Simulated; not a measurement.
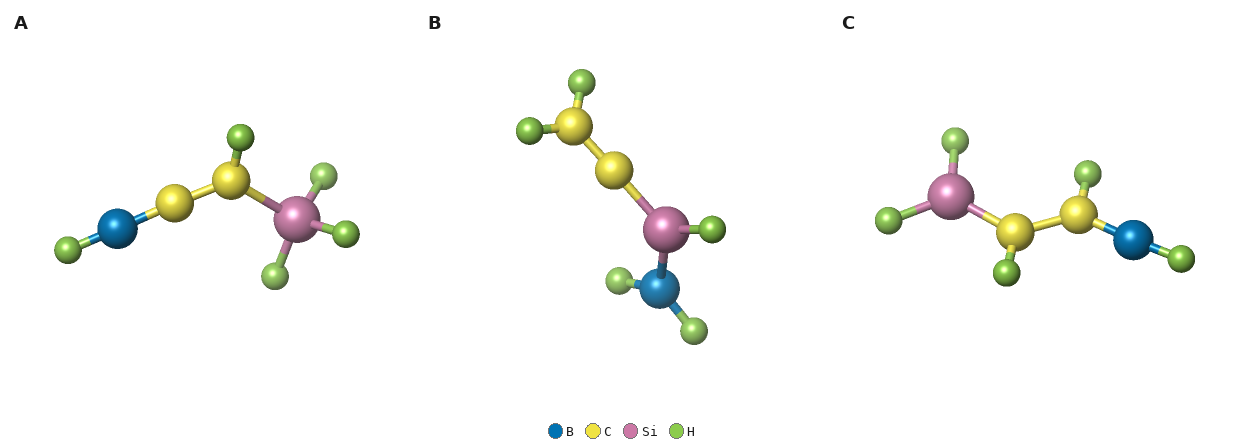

3 stationary structures of one formula. Geometries: PBE0-D4/def2-TZVP. Electronic energies: r2SCAN-D4/def2-TZVPP, without zero-point energy. No frequency run is at hand to confirm each as a minimum. Each is one conformer, not always the lowest.

**Which is lowest in energy, and by how much?**

A is lowest; B lies 2.9 kcal/mol above it, C lies 8.7 kcal/mol above it.

Run times: 3 timed runs behind this (r2SCAN-D4/def2-TZVPP; inputs of 9 atoms) took 7 to 8 s of wall time each, on 2 threads of Intel Xeon at 2.5 GHz. The hosts were shared, and the program was a development build.
